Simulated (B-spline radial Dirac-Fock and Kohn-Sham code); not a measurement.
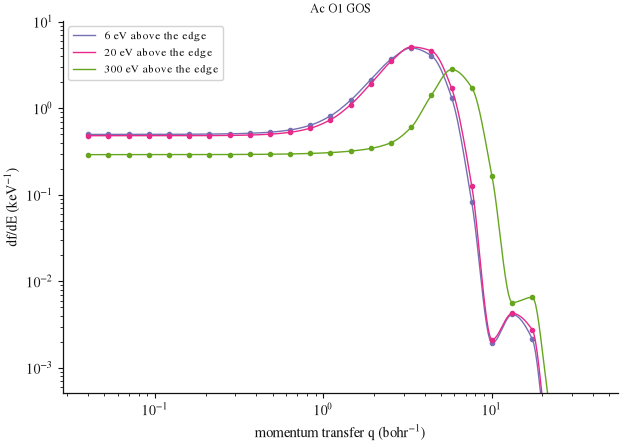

The generalised oscillator strength of one subshell against momentum transfer, at the energies in the key. The figure is for neutral actinium, O1 (5s) edge at 272.0 eV. Computed with a radial B-spline solver: first Born approximation, a Dirac–Hartree–Slater potential with a Latter tail, continuum alone (no white lines).

Q: Is there a maximum at finite q at 300 eV above the edge?

A: Yes, 2.81 keV⁻¹ near q = 5.8 bohr⁻¹.

Q: What is the optical limit 300 eV above the edge?

A: 0.292 keV⁻¹.
